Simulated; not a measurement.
This input was run:

```
crystal:
  lattice:
    - [2.7847164318, 0.0, 0.0]
    - [-1.3923582159, 2.4116351723, 0.0]
    - [0.0, 0.0, 12.0594954526]
  atoms:
    - { symbol: K, position: [0.0, 0.0, 0.0] }
    - { symbol: K, position: [0.0, 0.0, 0.5] }
    - { symbol: Re, position: [0.6666666667, 0.3333333333, 0.75] }
    - { symbol: Re, position: [0.3333333333, 0.6666666667, 0.25] }
basis:
  ecutwfc: 420
kpoints:
  mp_grid: { grid: [18, 18, 4] }
  band_path:
    path:
      - [[0.0, 0.0, 0.0], [0.5, 0.0, 0.0], [0.33333333, 0.33333333, 0.0], [0.0, 0.0, 0.0], [0.0, 0.0, 0.5], [0.5, 0.0, 0.5], [0.33333333, 0.33333333, 0.5], [0.0, 0.0, 0.5]]
      - [[0.5, 0.0, 0.5], [0.5, 0.0, 0.0]]
      - [[0.33333333, 0.33333333, 0.5], [0.33333333, 0.33333333, 0.0]]
    npoints: 14
hamiltonian:
  xc: pbe
scf:
  occupations: { method: gaussian, width: 0.1 }
  n_extra_bands: 10
output:
  forces: true
  stress: true
  eigenvalues: true
  populations: true
  dos: { projected: true, de: 0.02, nscf_kmesh: { grid: [22, 22, 5] } }
  bader: true
  write_density: true
  write_potential: true
  elf: true
  volumetric_format: npy
```

Run as:
```bash
dft run input.yaml --threads 1 --pin off --max-ram 2048MiB --backend cpu --events-out ev --progress --plain --runs-dir out
```

What will the band structure look like? The path is Γ–M–K–Γ–A–L–H–A|L–M|H–K.

A metal: 4 bands cross the Fermi level along this path. Bands cross the Fermi level on Γ–M, M–K, K–Γ, Γ–A, A–L, L–H and H–A, and not on L–M and H–K. At Γ the nearest levels lie 0.75 eV below and 0.45 eV above the Fermi level.

The structure is an invented one, so it need not be a known or stable phase. Spin-orbit coupling is left out, which matters for Re.

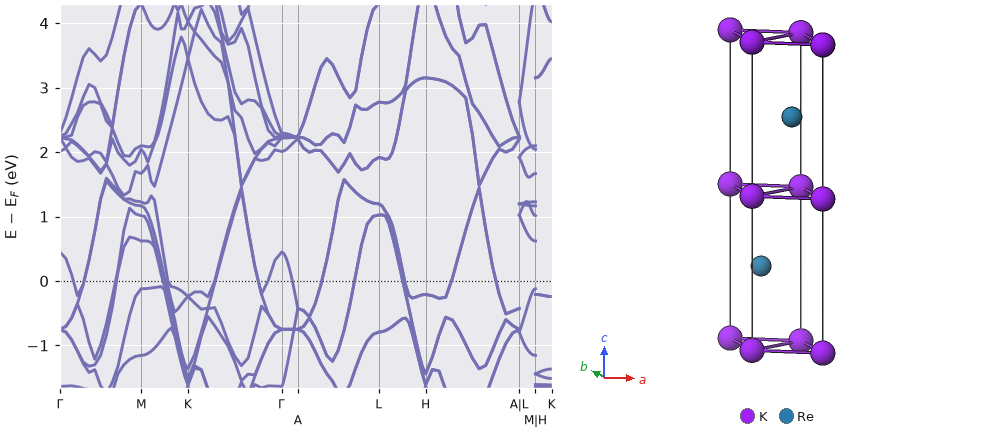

Band structure, beside the structure. Energies are counted from the Fermi level.

Timing: the PBE single point behind this (4 atoms in its input) took 60 s of wall time on one thread of Arm Neoverse V1, with a peak memory of 0.53 GiB. The host was shared, and the program was a development build.
